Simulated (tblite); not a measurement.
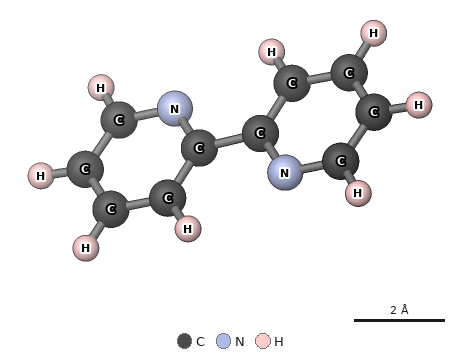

This is the input geometry for a relaxation of C₁₀H₈N₂. Style: ball-and-stick. Shown at a tilt.

Theory: GFN2-xTB geometry optimisation, gas phase (tblite).

```xyz
20

C     3.4675   -0.0526    0.5668
C     2.9476    0.8272   -0.3945
C     1.5884    0.8486   -0.6174
C     0.7335    0.0138    0.0936
C    -0.7364   -0.0084   -0.0982
C    -1.5851   -0.8533    0.6146
C    -2.9528   -0.8199    0.3775
C    -3.4536    0.0540   -0.5669
C    -2.5626    0.8556   -1.2491
N    -1.2361    0.8502   -1.0377
N     1.2280   -0.8535    1.0369
C     2.5629   -0.8623    1.2484
H     4.5164   -0.0966    0.7858
H     3.6202    1.4763   -0.9452
H     1.1692    1.5404   -1.3624
H    -1.1761   -1.5309    1.3731
H    -3.6158   -1.4742    0.9422
H    -4.5238    0.0921   -0.7793
H    -2.9134    1.5622   -1.9996
H     2.9170   -1.5578    2.0082
```

Question: Predict the outcome.

Answer: H20 moves most after the best rigid fit: 0.077 Å. Largest moves by element: H 0.077 Å, C 0.058 Å, N 0.035 Å. Some distances before and after: C4–N11 1.374 → 1.332 Å, N11–C12 1.352 → 1.318 Å, C9–N10 1.343 → 1.318 Å, C3–H15 1.100 → 1.078 Å. Among the angles between lasting bonds that change: C3–C4–C5 123.5° → 120.7°, C2–C3–H15 119.7° → 122.2°, C4–C5–C6 123.1° → 120.7°. After 20 geometry steps the energy has fallen by 17.0 kJ/mol.

Final geometry:

```xyz
20

C     3.4100   -0.0490    0.5608
C     2.9141    0.8267   -0.3938
C     1.5519    0.8564   -0.6279
C     0.7266    0.0029    0.1065
C    -0.7273   -0.0013   -0.1063
C    -1.5524   -0.8548    0.6280
C    -2.9144   -0.8259    0.3930
C    -3.4104    0.0493   -0.5618
C    -2.5077    0.8576   -1.2380
N    -1.2074    0.8382   -1.0223
N     1.2067   -0.8369    1.0222
C     2.5071   -0.8567    1.2373
H     4.4661   -0.1039    0.7754
H     3.5810    1.4744   -0.9453
H     1.1082    1.5154   -1.3561
H    -1.1090   -1.5126    1.3574
H    -3.5811   -1.4738    0.9444
H    -4.4664    0.1034   -0.7767
H    -2.8425    1.5593   -1.9919
H     2.8420   -1.5576    1.9918
```

After the run, drawn alike:

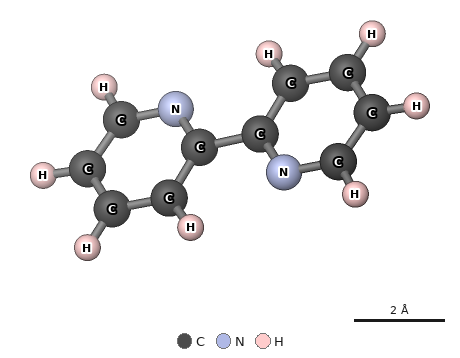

Timing: the GFN2-xTB geometry optimisation behind this (20 atoms in its input) took 0.18 s of wall time on 2 threads of AMD EPYC 7B13, with a peak memory of 0.18 GiB. The host was shared, so the time is rough.
